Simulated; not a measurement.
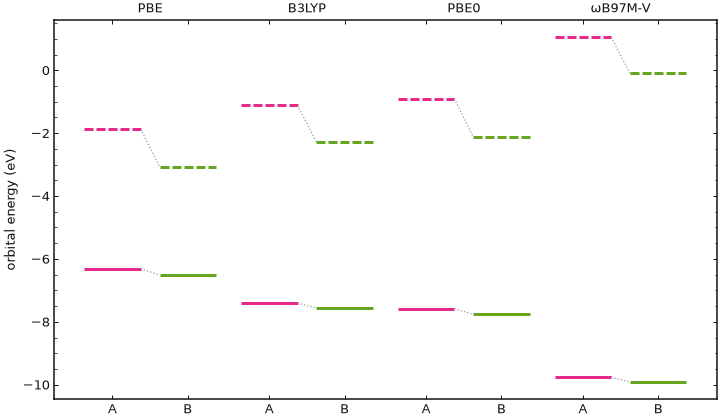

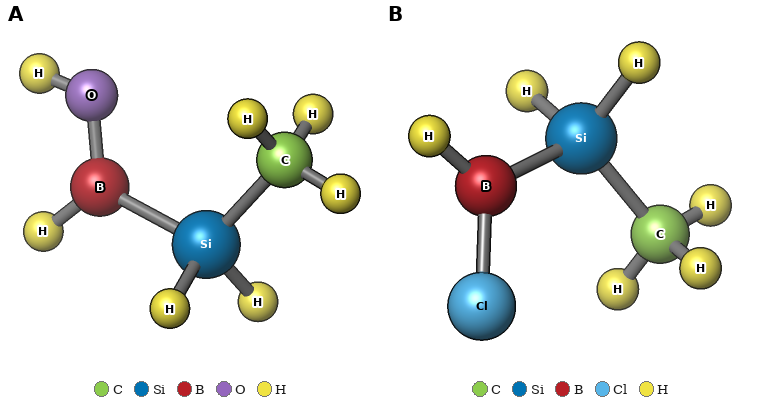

One change: A, CH₇BOSi (SMILES C[SiH2]BO), becomes B, CH₆BClSi (SMILES C[SiH2]BCl). OH on B is replaced by Cl. HOMO (solid) and LUMO (dashed) computed in def2-TZVPP at PBE0-D4/def2-TZVP geometries, both minima by their frequencies, gas phase. Empty levels above zero depend strongly on the basis.

What does the change do to HOMO and LUMO?

Answer. PBE: the HOMO falls by 0.19 eV, the LUMO falls by 1.19 eV, and the separation goes from 4.45 to 3.44 eV. B3LYP: the HOMO falls by 0.16 eV, the LUMO falls by 1.18 eV, and the separation goes from 6.29 to 5.28 eV. PBE0: the HOMO falls by 0.18 eV, the LUMO falls by 1.21 eV, and the separation goes from 6.68 to 5.64 eV. ωB97M-V: the HOMO falls by 0.16 eV, the LUMO falls by 1.15 eV, and the separation goes from 10.81 to 9.82 eV.

Do the functionals agree on the effect?

Answer. They agree on the direction for both levels; the HOMO shift lies between −0.19 and −0.16 eV and the LUMO shift between −1.21 and −1.15 eV, while the separations themselves differ by up to 6.4 eV between functionals.

Note: one conformer of each flexible molecule.
